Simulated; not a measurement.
# I(V) of Re(0001) / 4.5 Å vacuum / Ru(0001)

How does Re(0001) / 4.5 Å vacuum / Ru(0001) conduct as the bias rises, and where does the voltage fall?

Main program and level: unnamed code; plane-wave DFT, PBEsol, PAW files; density and current solved under bias between two reservoirs (Landauer), atoms on ideal sites; PAW set soft_1, in the first sound run; inputs show where later runs differ.

### Step 1. The starting structure

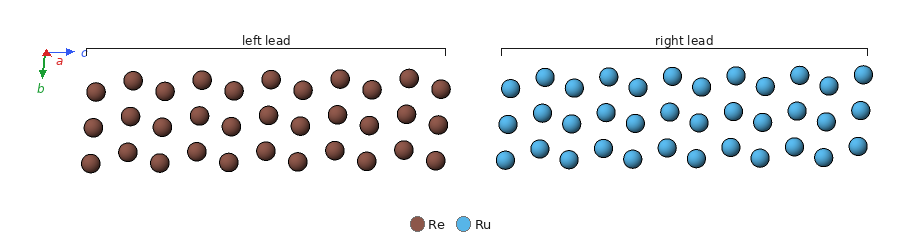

The cell as given, from the side, with the c axis across the page (rhenium brown, ruthenium blue). 1×3×1 cells are drawn.

The cell holds 23 atoms: 11 Re and 12 Ru. Cell: a = 2.761 Å, b = 2.761 Å, c = 63.412 Å, α = 90.0°, β = 90.0°, γ = 120.0°. It derives from Re and Ru. Regions: left lead, 11 atoms (11 Re); right lead, 12 atoms (12 Ru). Vacuum lies along c.

### Step 2. The bias sweep

The density is solved on a 8×8 mesh with one point along the slab's normal, since vacuum closes the cell; the transmission takes a finer 18×18 mesh, because tunnelling weighs small parts of the zone. The current is taken at 300 K, and the energy step of 0.036 eV resolves that Fermi function; the density is filled with the wider smearing of 0.1 eV, which the coarser mesh needs. The outer part of each lead acts as a reservoir. Both signs of the bias are run because the two electrodes differ.

The input, input.yaml:

```yaml
crystal:
  lattice:
    - [2.7608, 0.0, 0.0]
    - [-1.3804, 2.3909229348, 0.0]
    - [0.0, 0.0, 63.4124637116]
  atoms:
    - { symbol: Re, position: [0.3333333333, 0.6666666667, 0.1103883935] }
    - { symbol: Re, position: [0.6666666667, 0.3333333333, 0.145540789] }
    - { symbol: Re, position: [0.3333333333, 0.6666666667, 0.1806931844] }
    - { symbol: Re, position: [0.6666666667, 0.3333333333, 0.2158455799] }
    - { symbol: Re, position: [0.3333333333, 0.6666666667, 0.2509979753] }
    - { symbol: Re, position: [0.6666666667, 0.3333333333, 0.2861503707] }
    - { symbol: Re, position: [0.3333333333, 0.6666666667, 0.3213027662] }
    - { symbol: Re, position: [0.6666666667, 0.3333333333, 0.3564551616] }
    - { symbol: Re, position: [0.3333333333, 0.6666666667, 0.391607557] }
    - { symbol: Re, position: [0.6666666667, 0.3333333333, 0.4267599525] }
    - { symbol: Re, position: [0.3333333333, 0.6666666667, 0.4619123479] }
    - { symbol: Ru, position: [0.3333333333, 0.6666666667, 0.5328763152] }
    - { symbol: Ru, position: [0.6666666667, 0.3333333333, 0.5653067962] }
    - { symbol: Ru, position: [0.3333333333, 0.6666666667, 0.5977372772] }
    - { symbol: Ru, position: [0.6666666667, 0.3333333333, 0.6301677583] }
    - { symbol: Ru, position: [0.3333333333, 0.6666666667, 0.6625982393] }
    - { symbol: Ru, position: [0.6666666667, 0.3333333333, 0.6950287203] }
    - { symbol: Ru, position: [0.3333333333, 0.6666666667, 0.7274592013] }
    - { symbol: Ru, position: [0.6666666667, 0.3333333333, 0.7598896824] }
    - { symbol: Ru, position: [0.3333333333, 0.6666666667, 0.7923201634] }
    - { symbol: Ru, position: [0.6666666667, 0.3333333333, 0.8247506444] }
    - { symbol: Ru, position: [0.3333333333, 0.6666666667, 0.8571811254] }
    - { symbol: Ru, position: [0.6666666667, 0.3333333333, 0.8896116065] }
kpoints:
  mp_grid: { grid: [8, 8, 1] }
hamiltonian:
  xc: pbesol
  pseudopotentials: { kind: paw, paw: { folder: soft_1 }, xc_functional: pbe }
scf:
  occupations: { method: fermi_dirac, width: 0.1 }
  max_iter: 80
output:
  current_voltage:
    leads: [[4, 6], [16, 18]]
    bias: [0.5, -0.5, 1.0, -1.0]
    kmesh: [18, 18]
    de: 0.036
    electrode_ends: [10, 11]
  write_potential: true
  write_density: true
  volumetric_format: npy
  elf: true
```

Command:

```
> dft run input.yaml --threads 4 --pin off --max-ram 15360MiB --backend cpu --events-out ev --progress --plain --runs-dir out
```

Numbers of over 12 decimals in the logs are rounded to 6 here.

What it wrote:

```text
Engine: dft, aarch64-unknown-linux-gnu
Pseudopotentials: kind: paw
Pseudopotential: Re, paw, valence charge 15, recommended cutoff 420 eV (normal), soft_1/Re.paw
Pseudopotential: Ru, paw, valence charge 16, recommended cutoff 420 eV (normal), soft_1/Ru.paw
Functional definition: PBEsol
  exchange = pbesol_x
  correlation = pbesol_c
Crystal: 23 atoms, lattice volume = 418.577 Å³
Basis set: ecut = 420 eV, 8149 PW (Γ)
Bands: 215, of which v1, the nominal top of the filled ones, is band 179 counted from 1 (178 counted from 0)
Symmetry: 6 space group operations
Space group: P3m1 (ITA 156), of the structure as read, at distance tolerance 7.5e-5 Å
k-points: 10 of 64 (time reversal used)
Non-local potential: Re, projectors of the file, l = 0: 3, l = 1: 2, l = 2: 2, l = 3: 1
Non-local potential: Ru, projectors of the file, l = 0: 3, l = 1: 2, l = 2: 2, l = 3: 1
PAW form: soft (Blöchl's): semilocal exchange-correlation on the pseudo side does not see the compensation charge
PAW frozen core: Re, regenerated for the run's functional, and the local potential with it (the file was generated under x = pbe(κ = 0.804, μ = 0.219515), c = pbe(β = 0.066725))
PAW frozen core: Ru, regenerated for the run's functional, and the local potential with it (the file was generated under x = pbe(κ = 0.804, μ = 0.219515), c = pbe(β = 0.066725))
PAW one-centre angular grid: Re, 590 points (default); XC on 64 Gauss nodes
PAW one-centre angular grid: Ru, 590 points (default); XC on 64 Gauss nodes
Initial wavefunctions: pseudopotential atomic-orbital guess
Functional: x = pbesol(κ = 0.804, μ = 0.123457), c = pbesol(β = 0.046)
SCF iter   1: F=—  HF=-187934.207599 eV  |F-HF|=—  |Δ(HF+E_count)|=         —  Δρ=1.20e-1  dr2=5.08e3  ethr=3.10e-3  ⟨swp⟩=7.3  Hψ=8407  notcnv=0  defer=2
preconditioner: auto → LDOS  [metal: Δε(μ)=0.052 eV  Ē_g=5.536 eV  σ=0.100 eV  W_gap=0.13  n_scr=94 (ndim 8)  ℏωp=23.9 eV  f_vac=0.188  D(μ)=16.05/eV (n_scr^D=70)  β→1.0]
SCF iter   2: F=—  HF=-187929.686979 eV  |F-HF|=—  |Δ(HF+E_count)|=    4.52e0  Δρ=1.12e-1  dr2=1.08e3  ethr=3.10e-3  ⟨swp⟩=4.0  Hψ=5828  notcnv=0  defer=35
SCF iter   3: F=—  HF=-187915.616876 eV  |F-HF|=—  |Δ(HF+E_count)|=    1.41e1  Δρ=1.24e-2  dr2=1.44e1  ethr=3.10e-3  ⟨swp⟩=3.0  Hψ=5472  notcnv=0  defer=56
SCF iter   4: F=—  HF=-187915.393315 eV  |F-HF|=—  |Δ(HF+E_count)|=   2.24e-1  Δρ=3.81e-3  dr2=1.21e0  ethr=3.10e-3  ⟨swp⟩=2.1  Hψ=2774  notcnv=0  defer=54
SCF iter   5: F=—  HF=-187915.353648 eV  |F-HF|=—  |Δ(HF+E_count)|=   3.97e-2  Δρ=1.67e-3  dr2=5.17e-1  ethr=3.40e-4  ⟨swp⟩=2.2  Hψ=3388  notcnv=0  defer=47
SCF iter   6: F=—  HF=-187915.351771 eV  |F-HF|=—  |Δ(HF+E_count)|=   1.88e-3  Δρ=6.22e-4  dr2=2.96e-2  ethr=1.45e-4  ⟨swp⟩=1.3  Hψ=2115  notcnv=0  defer=47
SCF iter   7: F=—  HF=-187915.351117 eV  |F-HF|=—  |Δ(HF+E_count)|=   6.54e-4  Δρ=1.87e-4  dr2=1.04e-3  ethr=8.29e-6  ⟨swp⟩=1.8  Hψ=2689  notcnv=0  defer=47
SCF iter   8: F=—  HF=-187915.351177 eV  |F-HF|=—  |Δ(HF+E_count)|=   5.99e-5  Δρ=6.61e-5  dr2=2.86e-4  ethr=2.92e-7  ⟨swp⟩=2.0  Hψ=3100  notcnv=0  defer=47
SCF iter   9: F=—  HF=-187915.351185 eV  |F-HF|=—  |Δ(HF+E_count)|=   8.11e-6  Δρ=2.54e-5  dr2=1.81e-5  ethr=8.00e-8  ⟨swp⟩=2.0  Hψ=2785  notcnv=0  defer=47
SCF iter  10: F=—  HF=-187915.352290 eV  |F-HF|=—  |Δ(HF+E_count)|=   1.11e-3  Δρ=8.86e-6  dr2=2.55e-6  ethr=5.07e-9  ⟨swp⟩=2.8  Hψ=3499  notcnv=0  defer=47
SCF iter  11: F=—  HF=-187915.352291 eV  |F-HF|=—  |Δ(HF+E_count)|=   9.50e-8  Δρ=4.37e-6  dr2=2.53e-7  ethr=7.15e-10  ⟨swp⟩=2.2  Hψ=3010  notcnv=0  defer=47
SCF iter  12: F=-187915.352291 eV  HF=-187915.352291 eV  |F-HF|=3.02e-8  |Δ(HF+E_count)|=   2.62e-8  Δρ=1.78e-6  dr2=4.73e-8  ethr=2.80e-11  ⟨swp⟩=11.0  Hψ=6532  notcnv=0
SCF 1 converged in 12 iterations: F = -187915.352291 eV  dr2 = 4.73e-8
  greatest PAW one-centre occupation: 1.000 electrons in one spin orbital (limit 2), on the Ru atom at site 13 (counted from 0), in its partial waves of l = 0
bias +0 V, iteration  1: dr2 2.23e-1 eV, mean Fermi level 17.1760 eV
bias +0 V, iteration  2: dr2 4.84e-3 eV, mean Fermi level 17.1770 eV
bias +0 V, iteration  3: dr2 1.32e-3 eV, mean Fermi level 17.1772 eV
bias +0 V, iteration  4: dr2 2.24e-4 eV, mean Fermi level 17.1778 eV
bias +0 V, iteration  5: dr2 1.08e-5 eV, mean Fermi level 17.1782 eV
bias +0 V, iteration  6: dr2 5.34e-7 eV, mean Fermi level 17.1783 eV
bias +0 V, iteration  7: dr2 4.94e-8 eV, mean Fermi level 17.1784 eV
bias +0.5 V, iteration  1: dr2 4.95e2 eV, mean Fermi level 17.2059 eV
bias +0.5 V, iteration  2: dr2 8.59e1 eV, mean Fermi level 17.1892 eV
bias +0.5 V, iteration  3: dr2 2.96e0 eV, mean Fermi level 17.1873 eV
bias +0.5 V, iteration  4: dr2 4.05e-3 eV, mean Fermi level 17.1856 eV
bias +0.5 V, iteration  5: dr2 8.66e-4 eV, mean Fermi level 17.1862 eV
bias +0.5 V, iteration  6: dr2 4.83e-4 eV, mean Fermi level 17.1867 eV
bias +0.5 V, iteration  7: dr2 6.51e-5 eV, mean Fermi level 17.1865 eV
bias +0.5 V, iteration  8: dr2 3.50e-6 eV, mean Fermi level 17.1864 eV
bias +0.5 V, iteration  9: dr2 4.58e-7 eV, mean Fermi level 17.1864 eV
bias +0.5 V, iteration 10: dr2 4.41e-8 eV, mean Fermi level 17.1864 eV
bias -0.5 V, iteration  1: dr2 2.06e0 eV, mean Fermi level 17.1693 eV
bias -0.5 V, iteration  2: dr2 1.59e-1 eV, mean Fermi level 17.1688 eV
bias -0.5 V, iteration  3: dr2 8.08e-3 eV, mean Fermi level 17.1698 eV
bias -0.5 V, iteration  4: dr2 2.67e-4 eV, mean Fermi level 17.1695 eV
bias -0.5 V, iteration  5: dr2 2.26e-5 eV, mean Fermi level 17.1695 eV
bias -0.5 V, iteration  6: dr2 7.68e-7 eV, mean Fermi level 17.1695 eV
bias -0.5 V, iteration  7: dr2 1.79e-7 eV, mean Fermi level 17.1695 eV
bias -0.5 V, iteration  8: dr2 2.28e-8 eV, mean Fermi level 17.1695 eV
bias +1 V, iteration  1: dr2 5.19e0 eV, mean Fermi level 17.1909 eV
bias +1 V, iteration  2: dr2 7.68e-1 eV, mean Fermi level 17.1914 eV
bias +1 V, iteration  3: dr2 5.38e-2 eV, mean Fermi level 17.1923 eV
bias +1 V, iteration  4: dr2 5.05e-3 eV, mean Fermi level 17.1915 eV
bias +1 V, iteration  5: dr2 1.71e-3 eV, mean Fermi level 17.1907 eV
bias +1 V, iteration  6: dr2 1.12e-4 eV, mean Fermi level 17.1906 eV
bias +1 V, iteration  7: dr2 6.07e-6 eV, mean Fermi level 17.1905 eV
bias +1 V, iteration  8: dr2 9.83e-7 eV, mean Fermi level 17.1906 eV
bias +1 V, iteration  9: dr2 9.43e-8 eV, mean Fermi level 17.1906 eV
bias -1 V, iteration  1: dr2 2.42e0 eV, mean Fermi level 17.1772 eV
bias -1 V, iteration  2: dr2 1.78e-1 eV, mean Fermi level 17.1764 eV
bias -1 V, iteration  3: dr2 1.95e-2 eV, mean Fermi level 17.1768 eV
bias -1 V, iteration  4: dr2 1.57e-3 eV, mean Fermi level 17.1767 eV
bias -1 V, iteration  5: dr2 3.67e-4 eV, mean Fermi level 17.1756 eV
bias -1 V, iteration  6: dr2 1.87e-5 eV, mean Fermi level 17.1758 eV
bias -1 V, iteration  7: dr2 2.35e-6 eV, mean Fermi level 17.1760 eV
bias -1 V, iteration  8: dr2 1.88e-7 eV, mean Fermi level 17.1760 eV
bias -1 V, iteration  9: dr2 3.36e-8 eV, mean Fermi level 17.1760 eV
transmission: 160 of 1591 steps passed
transmission: 319 of 1591 steps passed
[...]
transmission: 1591 of 1591 steps passed
WARN: The output density's exchange-correlation potential varies sharply where the density is thin. Do not read a vacuum level from v_tot or v_xc, or from such a field of the output density. On a cell that repeats whose density bears no net charge and no dipole along the vacuum's axis use v_es (v_loc + v_h of the components); under efield.dipole_correction with no amplitude use v_es + v_field, which holds any externa [...]
SCF converged after 12 iterations
Free energy (F): -187915.352291 eV
Harris-Foulkes:  -187915.352291 eV  (|F-HF|=3.02e-8)
Internal energy: -187914.649402 eV  (E = F + TS)
E sigma→0 (E₀):  -187915.000846 eV
Entropy (-TS):   -0.702889 eV (-30.560 meV/atom)
Fermi energy:    17.170041 eV
--- Per-component energies (eV) ---
  E_band       = -3751.773549
  E_kinetic    = 11256.717922
  E_local      = -604705.720800  (includes V_loc(G=0)·N_el)
  E_nonlocal   = 5885.841543
  E_hartree    = 297347.292043
  E_xc         = -5916.903306
  E_vxc        = -5752.677956  (∫ρ·V_xc dr)
  E_paw        = -135616.525500  (= ΣΔE_a)
  E_vpaw       = -5130.518776  (= ΣTr[D̂ρ^β])
  E_aug_tail   = 0.008119  (compensation charges beyond the density's cutoff)
  E_ewald      = 243829.034426
  E_core_change = 5.606153  (= ΣΔE_core)
  E_smearing   = -0.702889  (= −TS)
  E_closure    = -0.000000  (closes the sum)
  Σ components = -187915.352291   (vs F -187915.352291, Δ=0.00e0)
--- Band table (eV; the first three rows and the last of 10) ---
  k-point 0: bands = [... 175 lower, 16.0917, 16.0917, 16.1183, 16.2384, 16.2384, 16.2948, 16.2948, 16.3754, ... 32 higher]
  k-point 1: bands = [... 175 lower, 16.0581, 16.1315, 16.1965, 16.2296, 16.2644, 16.3000, 16.3204, 16.3858, ... 32 higher]
  k-point 2: bands = [... 175 lower, 16.4874, 16.5208, 16.6478, 16.6858, 16.7744, 16.7978, 16.8222, 16.8940, ... 32 higher]
  k-point 9: bands = [... 175 lower, 17.3234, 17.7001, 17.7747, 17.8322, 17.9069, 18.1988, 18.2127, 18.2314, ... 32 higher]
--- Current–voltage curve ---
  leads      : [4, 6] from 7.00 to 29.29 and [16, 18] from 33.79 to 56.41 Å, reservoirs outside 21.19 and 42.02
  electrodes : end at 29.29 and 33.79 Å
  density    : 278 bands, filled at a thermal energy of 1.000e-1 eV; current at 300 K
  bias (V)   current (A)   every other point   every other energy   edges, levels   drop (V)   electrons moved   misfit (meV)   iterations
        +0      0.0000e0            0.0000e0             0.0000e0        0.0000e0     +0.000            0.00e0           96.5   7
      +0.5     4.3067e-6           3.3640e-6            4.3057e-6       7.0155e-9     +0.442           5.12e-3          113.8   10
      -0.5    -5.8400e-6          -5.0170e-6           -5.8537e-6       9.5637e-8     -0.416          -2.57e-3           68.8   8
        +1     9.0275e-6           7.0470e-6            9.0509e-6       1.0960e-7     +0.885           9.95e-3          126.8   9
        -1    -1.0340e-5          -1.1070e-5           -1.0345e-5       7.3178e-8     -0.857          -4.15e-3           94.6   9
  At 0 V the conductance is 8.1127e-6 S, 1.2290e14 S/m².
```

Wall time 17 min (4 threads of Arm Neoverse V1, shared host); peak memory 3.2 GiB; 56 min of CPU time.

Reading the cycles: dr2 is the Hartree energy of the density residual (eV), the measure of convergence; HF is the Harris–Foulkes estimate of the energy, which meets the free energy F at convergence.

Numbers from this step:

```yaml
free_energy: -187915.3523 eV
energy_at_zero_smearing: -187915.0008 eV
fermi_energy: 17.17 eV
conductance_at_0_v: 1.23e14 S/m²
conductance_at_0_v_per_cell: 0.1047 G₀
current_at_0p5_v: 4.31e-6 A
voltage_drop_at_0p5_v: 0.4419 V
current_at_minus_0p5_v: -5.84e-6 A
voltage_drop_at_minus_0p5_v: -0.4157 V
current_at_1_v: 9.03e-6 A
voltage_drop_at_1_v: 0.8853 V
current_at_minus_1_v: -1.03e-5 A
voltage_drop_at_minus_1_v: -0.8573 V
cell_area: 6.601 Å²
i_v_at_the_lowest_positive_bias_per_cell: 0.1112 G₀
```

Cell area 6.601 Å². Current through one cell, I against bias:

```tsv
bias (V)	current through one cell, I (μA)
-1.000	-10.3
-0.500	-5.84
0.000	0
0.500	4.31
1.000	9.03
```

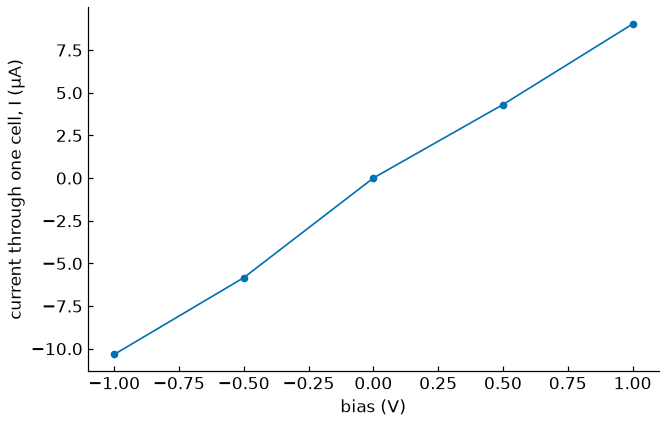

Current through one cell, I, plotted against bias.

Curves for up to five of the biases; the window between the two Fermi levels is ±V/2. The transmission per spin, zone mean by energy, zero at the mean Fermi level; read off at these points:

```tsv
energy (eV)	0 V	0.5 V	-0.5 V	1 V	-1 V
-0.60	-	-	-	0.140	0.0461
-0.40	-	0.150	0.0940	0.127	0.0458
-0.20	0.0997	0.123	0.0764	0.134	0.114
-0.14	0.120	0.121	0.109	0.136	0.149
-0.11	0.114	0.108	0.120	0.164	0.185
0.00	0.0896	0.0656	0.149	0.160	0.144
0.07	0.173	0.110	0.205	0.191	0.140
0.11	0.154	0.120	0.211	0.128	0.149
0.20	0.160	0.101	0.179	0.0805	0.174
0.40	-	0.145	0.151	0.0593	0.162
0.47	-	0.181	0.156	0.0391	0.162
0.60	-	-	-	0.0850	0.173
```

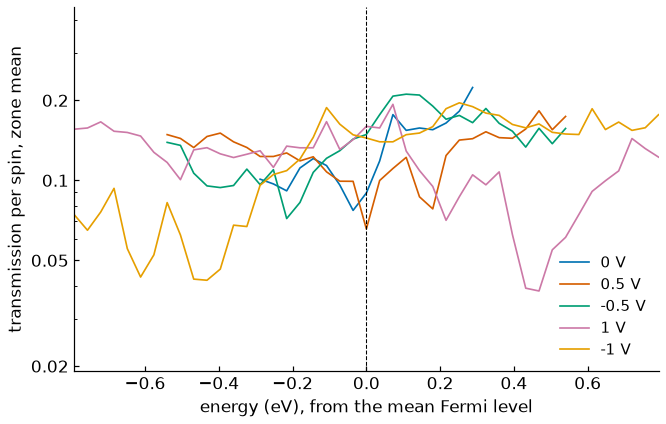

Transmission per spin, zone mean against energy.

Open channels of the leads at 0 V, zone mean against energy, zero at the Fermi level:

```tsv
energy (eV)	channels left	channels right
-0.288	1.38	1.52
-0.252	1.36	1.52
-0.216	1.46	1.51
-0.180	1.41	1.43
-0.144	1.41	1.47
-0.108	1.28	1.41
-0.072	1.32	1.54
-0.036	1.28	1.54
0.000	1.31	1.51
0.036	1.33	1.52
0.072	1.35	1.49
0.108	1.30	1.45
0.144	1.30	1.47
0.180	1.33	1.47
0.216	1.36	1.40
0.252	1.32	1.40
0.288	1.38	1.36
```

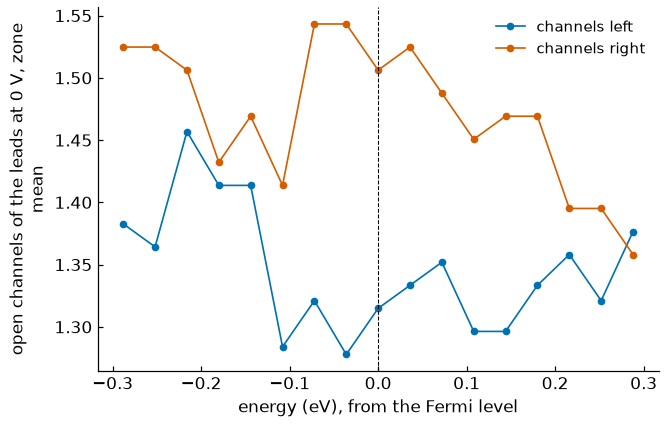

Open channels of the leads at 0 V, zone mean against energy.

Hartree potential energy less that at 0 V, planar mean against z:

```tsv
z (Å)	0.5 V (eV)	-0.5 V (eV)	1 V (eV)	-1 V (eV)
0	0.00596	-0.0116	0.0148	-0.00818
5	0.241	-0.241	0.480	-0.470
10	0.257	-0.258	0.511	-0.500
15	0.251	-0.251	0.499	-0.491
20	0.238	-0.237	0.464	-0.472
25	0.219	-0.190	0.412	-0.401
30	0.191	-0.124	0.368	-0.294
35	-0.210	0.185	-0.391	0.362
40	-0.219	0.196	-0.446	0.400
45	-0.224	0.211	-0.455	0.446
50	-0.237	0.234	-0.480	0.488
55	-0.242	0.242	-0.489	0.499
60	-0.159	0.153	-0.314	0.321
```

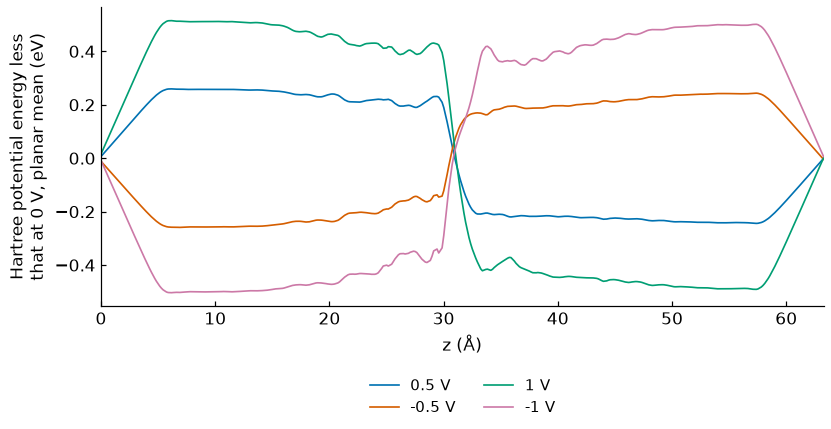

Hartree potential energy less that at 0 V, planar mean against z.

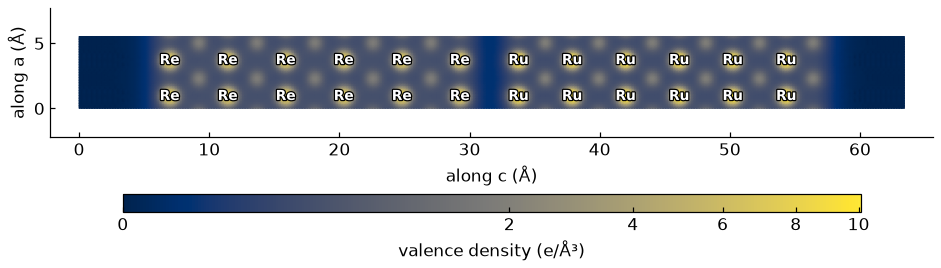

Valence density in the ca plane at fractional y = 0.667, with atoms of Re and Ru within 0.2 Å of it. It is the smooth field of the valence electrons, not physical close to the nuclei. The colour scale is stretched toward low values.

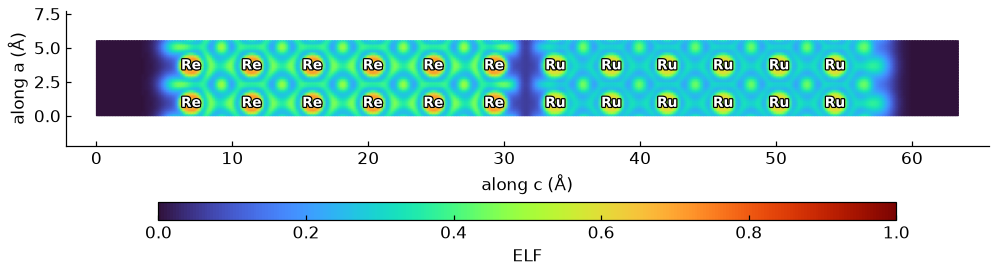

ELF in the ca plane at fractional y = 0.667, with atoms of Re and Ru within 0.2 Å of it. It is the smooth field of the valence electrons, not physical close to the nuclei.

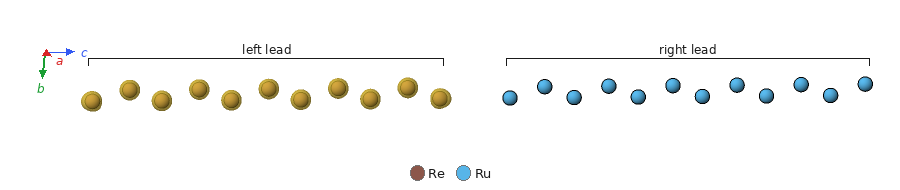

Surface of ELF = 0.65.

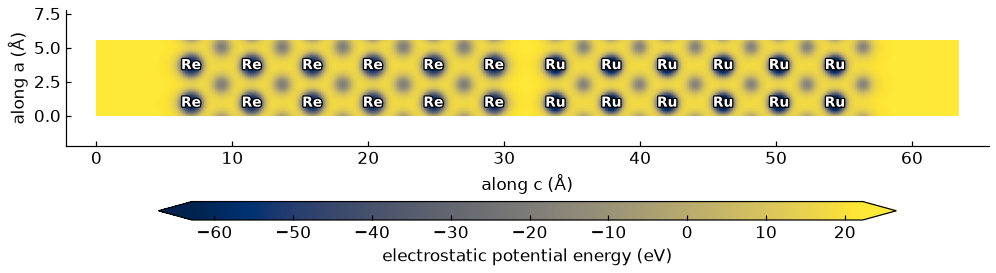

Electrostatic potential energy in the ca plane at fractional y = 0.667, with atoms of Re and Ru within 0.2 Å of it. With pseudopotentials it is smooth inside the atoms' cores, unlike the true potential.

The biased cycles converged, and the potential of a lead differs from one period to the next by at most 127 meV, more than the few hundredths of an eV wanted.

By hand: at 1 V the transmission averages 0.117 per spin between −V/2 and V/2, so I ≈ G0 T V = 7.748×10⁻⁵ S × 0.117 × 1 V = 9.1e-6 A, against 9.0e-6 A from the program's sum.

(Part 1 of 2 ends here.)

[Logs are printed without paths, hosts, clocks, repeated set-up lines and the standing remarks that a program may print on its own settings, such as how far it seeks lower states.]

[Hosts, paths, dates, database ids (printed as entryN), source tags and the programs' standing remarks are cut or masked in the printed files.]
